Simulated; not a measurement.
## GaN (honeycomb bilayer): band edges against the vacuum level

Wanted: ionisation potential and electron affinity of GaN (honeycomb bilayer) from density functionals and G0W0.

Calculated with an electronic-structure code; density functionals and G0W0, plane waves, PAW, Coulomb interaction cut off across the vacuum.

## 1. The starting structure

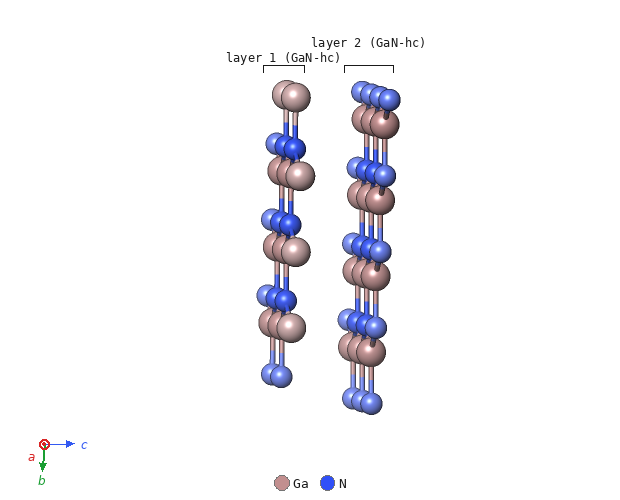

The cell as given, from the side, with the c axis across the page (gallium pink, nitrogen blue). 2×3×1 cells are drawn. Some periodic images of atoms are drawn too.

The cell holds 4 atoms: 2 Ga and 2 N. Its edges and angles: a = 3.211 Å, b = 3.211 Å, c = 29.400 Å, α = 90.0°, β = 90.0°, γ = 120.0°. Regions: layer 1 (GaN-hc), 2 atoms (1 Ga and 1 N); layer 2 (GaN-hc), 2 atoms (1 Ga and 1 N). Vacuum lies along c.

The structure was relaxed with PBE-D3(BJ). The runs that relaxed it are not among those shown. The Coulomb interaction is cut off across the vacuum.

## 2. PBE, 9×9×1 mesh

The cheap functional maps the bands first; the places of the edges decide which points the dearer methods must see.

This step: DFT, PBE, plane waves, PAW; PAW set soft_1.

input.yaml reads:

```yaml
crystal:
  lattice:
    - [3.2113904918, 0.0, 0.0]
    - [-1.6056952459, 2.7811457474, 0.0]
    - [0.0, 0.0, 29.4]
  atoms:
    - { symbol: Ga, position: [0.3333333333, 0.6666666667, 0.4485857969] }
    - { symbol: "N", position: [0.6666666667, 0.3333333333, 0.4473506236] }
    - { symbol: Ga, position: [0.0, 0.0, 0.5521986251] }
    - { symbol: "N", position: [0.3333333333, 0.6666666667, 0.5526493764] }
  periodic: [true, true, false]
kpoints:
  mp_grid: { grid: [9, 9, 1] }
  band_path:
    path:
      - [0, 0, 0]
      - [0.5, 0, 0]
      - [0.3333333333333, 0.3333333333333, 0]
      - [0, 0, 0]
    npoints: 10
hamiltonian:
  xc: pbe
  pseudopotentials: { kind: paw, paw: { folder: soft_1 } }
scf:
  occupations: { method: fermi_dirac, width: 0.02 }
  n_extra_bands: 5
output:
  eigenvalues: true
  write_density: true
  write_potential: true
  elf: true
  volumetric_format: npy
```

On the command line:

```
> dft run input.yaml --threads 4 --pin off --max-ram 17510MiB --backend cpu --events-out ev --progress --plain --runs-dir out
```

Numbers of over 12 decimals in the logs are rounded to 6 here.

What it wrote:

```text
scf.n_extra_bands = 5 over 18 filled bands (N_el = 36.0): the run solves 23 bands
Engine: dft, aarch64-unknown-linux-gnu
Pseudopotentials: kind: paw
Pseudopotential: Ga, paw, valence charge 13, recommended cutoff 420 eV (normal), soft_1/Ga.paw
Pseudopotential: N, paw, valence charge 5, recommended cutoff 420 eV (normal), soft_1/N.paw
Functional definition: PBE
  parameter kappa = 0.804
  parameter beta = 0.066725
  exchange = pbe_x(kappa = kappa, mu = beta*pi^2/3)
  correlation = pbe_c(beta = beta)
Crystal: 4 atoms, lattice volume = 262.582 Å³
Basis set: ecut = 420 eV, 5223 PW (Γ)
Bands: 23, of which v1, the nominal top of the filled ones, is band 18 counted from 1 (17 counted from 0)
Symmetry: 6 space group operations
Space group: P3m1 (ITA 156), of the structure as read, at distance tolerance 6.4e-5 Å
k-points: 12 of 81 (time reversal used)
Non-local potential: Ga, projectors of the file, l = 0: 2, l = 1: 2, l = 2: 3, l = 3: 1
Non-local potential: N, projectors of the file, l = 0: 2, l = 1: 2, l = 2: 1
PAW form: soft (Blöchl's): semilocal exchange-correlation on the pseudo side does not see the compensation charge
PAW one-centre angular grid: Ga, 590 points (default); XC on 64 Gauss nodes
PAW one-centre angular grid: N, 110 points (default); XC on 64 Gauss nodes
Initial density: superposition of atomic densities (neutral atoms: chi_scale 0, normalization atom)
Initial wavefunctions: pseudopotential atomic-orbital guess
Functional: x = pbe(κ = 0.804, μ = 0.219515), c = pbe(β = 0.066725)
SCF iter   1: F=—  HF=-8339.604780 eV  |F-HF|=—  |Δ(HF+E_count)|=         —  Δρ=7.51e-2  dr2=1.86e1  ethr=3.10e-3  ⟨swp⟩=10.8  Hψ=1835  notcnv=0
preconditioner: auto → Resta (q_TF=auto, 1.959 Å⁻¹)  ε∞=1.8  [insulator: Δε(μ)=3.787 eV  Ē_g=15.734 eV  σ=0.020 eV  W_gap=1.00  n_scr=18 (ndim 8)  ℏωp=13.7 eV  f_vac=0.742  D(μ)=0.00/eV (n_scr^D=0)  ε∞_Penn≈1.8  vacuum switching on, ρ_ref=1.8e-2 e/Å³]
SCF iter   2: F=—  HF=-8335.071002 eV  |F-HF|=—  |Δ(HF+E_count)|=    4.53e0  Δρ=3.85e-2  dr2=2.45e0  ethr=3.10e-3  ⟨swp⟩=4.5  Hψ=805  notcnv=0  defer=12
SCF iter   3: F=—  HF=-8334.471910 eV  |F-HF|=—  |Δ(HF+E_count)|=   5.99e-1  Δρ=1.19e-2  dr2=2.18e-1  ethr=3.10e-3  ⟨swp⟩=3.9  Hψ=718  notcnv=0  defer=12
SCF iter   4: F=—  HF=-8334.472234 eV  |F-HF|=—  |Δ(HF+E_count)|=   3.24e-4  Δρ=3.87e-3  dr2=2.17e-2  ethr=6.05e-4  ⟨swp⟩=4.7  Hψ=624  notcnv=0  defer=12
SCF iter   5: F=—  HF=-8334.451814 eV  |F-HF|=—  |Δ(HF+E_count)|=   2.04e-2  Δρ=8.89e-4  dr2=1.61e-3  ethr=6.03e-5  ⟨swp⟩=3.0  Hψ=689  notcnv=0  defer=12
SCF iter   6: F=—  HF=-8334.451524 eV  |F-HF|=—  |Δ(HF+E_count)|=   2.90e-4  Δρ=3.05e-4  dr2=4.95e-4  ethr=4.46e-6  ⟨swp⟩=3.8  Hψ=605  notcnv=0  defer=12
SCF iter   7: F=—  HF=-8334.451462 eV  |F-HF|=—  |Δ(HF+E_count)|=   6.22e-5  Δρ=1.37e-4  dr2=7.49e-5  ethr=1.37e-6  ⟨swp⟩=3.0  Hψ=421  notcnv=0  defer=12
SCF iter   8: F=—  HF=-8334.451403 eV  |F-HF|=—  |Δ(HF+E_count)|=   5.96e-5  Δρ=4.33e-5  dr2=5.59e-6  ethr=2.08e-7  ⟨swp⟩=2.8  Hψ=476  notcnv=0  defer=12
SCF iter   9: F=—  HF=-8334.451405 eV  |F-HF|=—  |Δ(HF+E_count)|=   2.71e-6  Δρ=2.65e-5  dr2=2.40e-6  ethr=1.55e-8  ⟨swp⟩=2.6  Hψ=442  notcnv=0  defer=12
SCF iter  10: F=—  HF=-8334.451405 eV  |F-HF|=—  |Δ(HF+E_count)|=   1.45e-7  Δρ=5.37e-6  dr2=1.11e-7  ethr=6.67e-9  ⟨swp⟩=3.1  Hψ=508  notcnv=0  defer=12
SCF iter  11: F=-8334.451405 eV  HF=-8334.451405 eV  |F-HF|=2.06e-8  |Δ(HF+E_count)|=   2.17e-8  Δρ=2.32e-6  dr2=2.41e-8  ethr=2.78e-10  ⟨swp⟩=14.1  Hψ=1485  notcnv=0
SCF 1 converged in 11 iterations: F = -8334.451405 eV  dr2 = 2.41e-8
[...]
NSCF: frozen V_eff on 31 k-points
WARN: The output density's exchange-correlation potential varies sharply where the density is thin. Do not read a vacuum level from v_tot or v_xc, or from such a field of the output density. On a cell that repeats whose density bears no net charge and no dipole along the vacuum's axis use v_es (v_loc + v_h of the components); under efield.dipole_correction with no amplitude use v_es + v_field, which holds any externa [...]
SCF converged after 11 iterations
Free energy (F): -8334.451405 eV
Harris-Foulkes:  -8334.451405 eV  (|F-HF|=2.06e-8)
Internal energy: -8334.451405 eV  (E = F + TS)
E sigma→0 (E₀):  -8334.451405 eV
Fermi energy:    -4.332996 eV
--- Per-component energies (eV) ---
  E_band       = -542.573216
  E_kinetic    = 477.405701
  E_local      = -75916.343403  (includes V_loc(G=0)·N_el)
  E_nonlocal   = -111.685337
  E_hartree    = 38065.995350
  E_xc         = -242.874735
  E_vxc        = -259.152944  (∫ρ·V_xc dr)
  E_paw        = -4245.004309  (= ΣΔE_a)
  E_vpaw       = -864.784762  (= ΣTr[D̂ρ^β])
  E_aug_tail   = 0.001305  (compensation charges beyond the density's cutoff)
  E_ewald      = 33638.054023
  E_smearing   = -0.000000  (= −TS)
  E_closure    = 0.000000  (closes the sum)
  Σ components = -8334.451405   (vs F -8334.451405, Δ=0.00e0)
--- Band table (eV; the first three rows and the last of 12) ---
  k-point 0: bands = [... 14 lower, -5.9625, -5.9625, -5.4308, -5.4308, -3.4970, -2.1163 (-2.1163°), -0.6215 (-0.6328°), -0.0180, ... 1 higher]
  k-point 1: bands = [... 14 lower, -6.7155, -6.3465, -6.2098, -5.6737, -2.7200, -1.5085 (-1.5085°), -0.3470 (-0.3594°), 0.2357, ... 1 higher]
  k-point 2: bands = [... 14 lower, -7.8537, -6.7818, -6.3013, -6.2369, -1.6443, -0.7318 (-0.7318°), 0.1840 (0.1817°), 0.8065, ... 1 higher]
  k-point 11: bands = [... 14 lower, -9.9094, -9.4017, -5.8106, -5.1844, -0.8383, 0.1560, 1.5832, 2.3877, ... 1 higher]
  ° read free of the cell's end (the report's vacuum.weakly_bound_levels)
```

The job ended after 8.1 s (4 threads of Arm Neoverse N1, shared host; peak memory 0.5 GiB).

Numbers from this step:

| Quantity | Value |
| --- | --- |
| filled bands | 18 |
| gap | 1.687 eV |
| valence top at | K |
| conduction bottom at | Γ |
| least direct gap | 1.934 eV |
| cell height | 29.4 Å |
| thickness between outer atoms | 3.096 Å |
| ionisation potential (top face) | 4.878 eV |
| electron affinity (top face) | 3.191 eV |

The gap is indirect, with the least direct gap 0.25 eV higher.

The planar mean of the electrostatic potential energy by height above the sheet's middle:

| height above the sheet's middle (Å) | planar mean of the electrostatic potential energy (eV) |
| --- | --- |
| -8 | 0.306 |
| -7 | 0.306 |
| -6 | 0.306 |
| -5 | 0.304 |
| -4 | 0.266 |
| -3 | -0.394 |
| -2 | -8.10 |
| -1 | -7.22 |
| 0 | -1.32 |
| 1 | -7.74 |
| 2 | -8.53 |
| 3 | -1.06 |
| 4 | -0.351 |
| 5 | -0.309 |
| 6 | -0.307 |
| 7 | -0.306 |
| 8 | -0.306 |

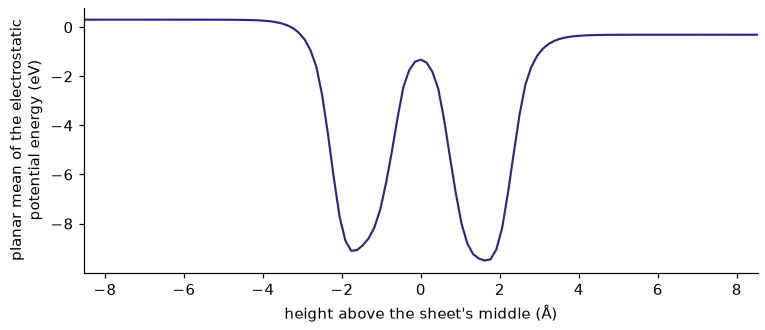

Planar mean of the electrostatic potential energy against height above the sheet's middle.

## 3. HSE06, 6×6×1 mesh

HSE06 mixes in a quarter of exact exchange at short range. Exchange couples all pairs of k points, which makes a full band path dear, so levels are read on the mesh and at chosen points.

This step: DFT, HSE06, plane waves, PAW; PAW set soft_1.

input.yaml, the sections that differ from step 2:

```yaml
kpoints:
  mp_grid: { grid: [6, 6, 1] }
  band_path:
    path: [[0.0, 0.0, 0.0], [0.5, 0.0, 0.0], [0.3333333333, 0.3333333333, 0.0]]
    npoints: 1
hamiltonian:
  xc: hse06
  pseudopotentials: { kind: paw, paw: { folder: soft_1 } }
scf:
  occupations: { method: fixed }
  n_extra_bands: 5
# crystal, output: as in step 2
```

What it wrote:

```text
[...]
davidson cushion auto → on  (no smearing: the cushion is to keep the highest requested band from converging to the state above it; pin scf.eigensolver.cushion to override)
Crystal: 4 atoms, lattice volume = 262.582 Å³
Basis set: ecut = 420 eV, 5223 PW (Γ)
Bands: 23, of which v1, the nominal top of the filled ones, is band 18 counted from 1 (17 counted from 0)
[... 1 set-up line left out ...]
[...]
k-points: 7 of 36 (time reversal used)
[...]
iter 1 solved again at ethr=5.19e-2 eV; its pass at ethr=1.00e-1 eV (dr2=1.87e1 eV) is discarded
[...]
SCF iter   7: F=-8334.452239 eV  HF=-8334.452321 eV  |F-HF|=8.24e-5  |Δ(HF+E_count)|=   7.18e-4  Δρ=3.59e-4  dr2=2.19e-4  ethr=5.72e-6  ⟨swp⟩=4.3  Hψ=426  notcnv=0
SCF 1 stopped early in 7 iterations: F = -8334.452239 eV  dr2 = 2.19e-4
[...]
NSCF: frozen V_eff on 3 k-points
[...]
hybrid SCF converged: 2 outer / 11 inner (+7 warm-up), last move |dexx| = 1.63e-6 eV, tail = 8.29e-8 eV
Stability not checked: this state was not tested for a lower state beside it, because the functional holds exact exchange (a hybrid, or Hartree-Fock), whose exchange loop this test does not read (fock_operator; see scf.lower_state_search)
Free energy (F): -8335.237304 eV
Frozen-core exchange: fock
[...]
Internal energy: -8335.237304 eV  (E = F + TS)
E sigma→0 (E₀):  -8335.237304 eV
Fermi energy:    -5.903804 eV
[...]
--- Band table (eV; the first three rows and the last of 7) ---
  k-point 0: bands = [... 14 lower, -6.6489, -6.6489, -6.0932, -6.0932, -2.9631, -1.4799, -0.4237, 0.1977, ... 1 higher]
  k-point 1: bands = [... 14 lower, -8.0073, -7.2705, -7.1930, -6.6271, -1.6524, -0.5613, 0.2371, 0.7813, ... 1 higher]
  k-point 2: bands = [... 14 lower, -8.1358, -8.0312, -7.5568, -6.4934, -0.2813, -0.0537, 0.8392, 1.7211, ... 1 higher]
  k-point 6: bands = [... 14 lower, -10.8611, -10.3321, -6.5297, -5.9038, -0.2453, 0.8156, 2.4893, 3.3989, ... 1 higher]
  the weakly bound empty levels are not read free of the cell's end (exact_exchange)
```

It took 84 s on 4 threads; peak memory 2.9 GiB.

Numbers from this step:

| Item | Value |
| --- | --- |
| gap | 2.941 eV |
| valence top at | K |
| conduction bottom at | Γ |
| least direct gap | 3.130 eV |
| cell height | 29.4 Å |
| thickness between outer atoms | 3.096 Å |
| ionisation potential (top face) | 5.580 eV |
| electron affinity (top face) | 2.639 eV |
| exact-exchange fraction | 0.25 |

The gap stands +1.25 eV against PBE.

## 4. G0W0@PBE, 174 bands, 6×6×1 mesh

Now the one-shot GW correction: screening in the RPA, then the self-energy of the levels asked for. This step takes PAW set soft_1 files.

This step: G0W0 on PBE, plane waves, PAW; PAW set soft_1.

input.yaml reads:

```yaml
crystal:
  lattice:
    - [3.2113904918, 0.0, 0.0]
    - [-1.6056952459, 2.7811457474, 0.0]
    - [0.0, 0.0, 29.4]
  atoms:
    - { symbol: Ga, position: [0.3333333333, 0.6666666667, 0.4485857969] }
    - { symbol: "N", position: [0.6666666667, 0.3333333333, 0.4473506236] }
    - { symbol: Ga, position: [0.0, 0.0, 0.5521986251] }
    - { symbol: "N", position: [0.3333333333, 0.6666666667, 0.5526493764] }
  periodic: [true, true, false]
kpoints:
  mp_grid: { grid: [6, 6, 1] }
hamiltonian:
  xc: pbe
  pseudopotentials: { kind: paw, paw: { folder: soft_1 } }
scf:
  occupations: { method: fixed }
gw:
  n_empty_bands: 156
  ecut_chi: 41
  qp_bands: [v2, c2]
  qp_kpoints: band_edges
  screening: { model: contour_deformation }
```

What it wrote:

```text
[...]
Crystal: 4 atoms, lattice volume = 262.582 Å³
Basis set: ecut = 420 eV, 5223 PW (Γ)
Bands: 22, of which v1, the nominal top of the filled ones, is band 18 counted from 1 (17 counted from 0)
[... 1 set-up line left out ...]
[...]
k-points: 7 of 36 (time reversal used)
[...]
1    20     -1.0728    -8.2531    -2.8812   -12.2311  0.7892     0.0632     0.0240  root
[...]
6    17     -5.8066   -20.9009     3.3899   -17.0007  0.7349    -6.3246    -6.3168  root
     6    18     -5.1793   -21.1118     3.4912   -17.1046  0.7333    -5.7034    -5.6952  root
     6    19     -0.8368    -5.9182    -3.6123   -10.4070  0.7846     0.0644     0.0396  root
     6    20      0.1584    -6.2166    -3.6319   -10.8406  0.7822     1.1848     1.1505  root
[key lines of the parts left out:]
SCF converged after 10 iterations
Free energy (F): -8334.444305 eV
Fermi energy:    -5.179288 eV
```

The job ended after 51 s (4 threads; peak memory 1.3 GiB).

Numbers from this step:

| Property | Result |
| --- | --- |
| bands summed | 174 |
| plane waves in the screening matrix | 169 |
| G0W0 gap on the mesh | 3.113 eV |
| k of the valence top | 0.3333, 0.3333, 0 |
| k of the conduction bottom | 0, 0, 0 |
| starting gap on the mesh | 1.685 eV |
| least direct G0W0 gap on the computed points | 3.317 eV |

The gap on the mesh goes from 1.69 eV to 3.11 eV, a correction of +1.43 eV. Between the two edge states, bare exchange in place of the xc potential would open the gap by 7.84 eV, and correlation takes back 6.42 eV.

## 5. G0W0@PBE, 405 bands, 6×6×1 mesh

Bands and screening cutoff are moved together, since each hides the error of the other.

Edit input.yaml of step 4 so:

```diff
@@ -18,5 +18,6 @@
   occupations: { method: fixed }
+  convergence: { dr2_threshold: 1.0e-10 }
 gw:
-  n_empty_bands: 156
-  ecut_chi: 41
+  n_empty_bands: 387
+  ecut_chi: 75.0
   qp_bands: [v2, c2]
```

What it wrote:

```text
[...]
Crystal: 4 atoms, lattice volume = 262.582 Å³
Basis set: ecut = 420 eV, 5223 PW (Γ)
Bands: 22, of which v1, the nominal top of the filled ones, is band 18 counted from 1 (17 counted from 0)
[... 1 set-up line left out ...]
[...]
k-points: 7 of 36 (time reversal used)
[...]
1    20     -1.0726    -8.2528    -3.0162   -12.2306  0.7865    -0.0860    -0.1110  root
[...]
6    17     -5.8062   -20.9010     3.2017   -17.0007  0.7288    -6.5198    -6.5047  root
     6    18     -5.1791   -21.1117     3.3056   -17.1046  0.7269    -5.8964    -5.8806  root
     6    19     -0.8364    -5.9182    -3.8126   -10.4070  0.7844    -0.1470    -0.1603  root
     6    20      0.1584    -6.2166    -3.8579   -10.8404  0.7809     0.9424     0.9244  root
[key lines of the parts left out:]
SCF converged after 13 iterations
Free energy (F): -8334.444305 eV
Fermi energy:    -5.179098 eV
```

Elapsed: 4.4 min, on 4 threads; peak memory 3.2 GiB.

Numbers from this step:

```
bands summed                                 : 405
plane waves in the screening matrix          : 365
G0W0 gap on the mesh                         : 3.242 eV
k of the valence top                         : 0.3333, 0.3333, 0
k of the conduction bottom                   : 0, 0, 0
starting gap on the mesh                     : 1.686 eV
least direct G0W0 gap on the computed points : 3.500 eV
```

Against the run with 6×6×1 mesh, 156 empty bands, screening to 41 eV, PAW set soft_1 files, the gap moves by +0.13 eV.

## 6. Edges on one scale

Energies in eV below the vacuum level of the top face. Times are wall times on 4 threads of Arm Neoverse N1, shared host, good to a factor of about two.

| level | mesh | ionisation potential | electron affinity | difference | time |
| --- | --- | --- | --- | --- | --- |
| PBE | 9×9×1 | 4.88 | 3.19 | 1.69 | 8.1 s |
| HSE06 | 6×6×1 | 5.58 | 2.64 | 2.94 | 84 s |
| G0W0@PBE, 174 bands | 6×6×1 | 5.39 | 2.28 | 3.11 | 51 s |
| G0W0@PBE, 405 bands | 6×6×1 | 5.57 | 2.33 | 3.24 | 4.4 min |

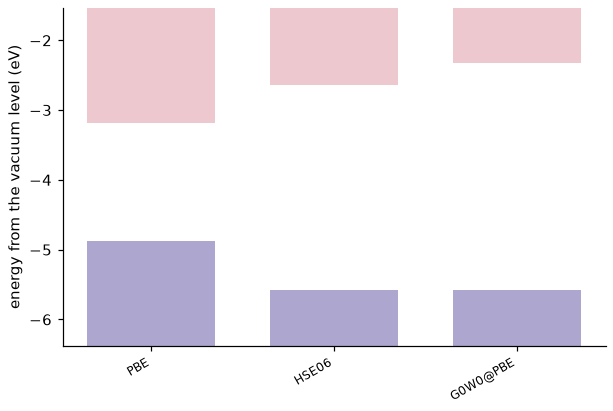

Valence (lower) and conduction (upper) bands against the vacuum level.

## 7. Summary of results

```json
{
 "PBE": "IP 4.88 eV, EA 3.19 eV",
 "HSE06": "IP 5.58 eV, EA 2.64 eV",
 "G0W0@PBE, 405 bands (short of the band limit)": "IP 5.57 eV, EA 2.33 eV",
 "estimated G0W0 limit": "IP 5.71 eV, EA 2.38 eV",
 "known limits": "not at the basis limit; coarse mesh for a sheet; no spin-orbit coupling"
}
```

From 174 to 405 bands the ionisation potential grows by +0.19 eV while the gap changes by +0.13 eV. A line in one over the bands estimates limits of 5.71 eV and 2.38 eV. Against PBE, G0W0 at that limit moves the valence edge by −0.84 eV and the conduction edge by +0.82 eV. The sheet has a dipole: the vacuum levels of its two faces differ (by 0.61 eV in one of the runs), so the bottom face's values shift. Absolute G0W0 levels, the valence edge above all, usually converge more slowly with bands than the gap, and all values hold for this one mesh. The mesh in the plane is coarse for a sheet; gap and any exciton binding can still move on denser ones. The many-body steps are scalar-relativistic: spin-orbit coupling is not in them.

[Paths, hosts, dates, memory and timing lines, banners, echoed tables and standing remarks are left out of the program output.]

[Logs are printed without paths, hosts, clocks, repeated set-up lines and the standing remarks that a program may print on its own settings, such as how far it seeks lower states.]

[Runs of the session that timed out or met a known fault of the program may be left out.]

[Cells called generated may have been cut or substituted from an entry of the Crystallography Open Database or the Materials Project.]

[Hosts, paths, dates, database ids (printed as entryN), source tags and the programs' standing remarks are cut or masked in the printed files.]
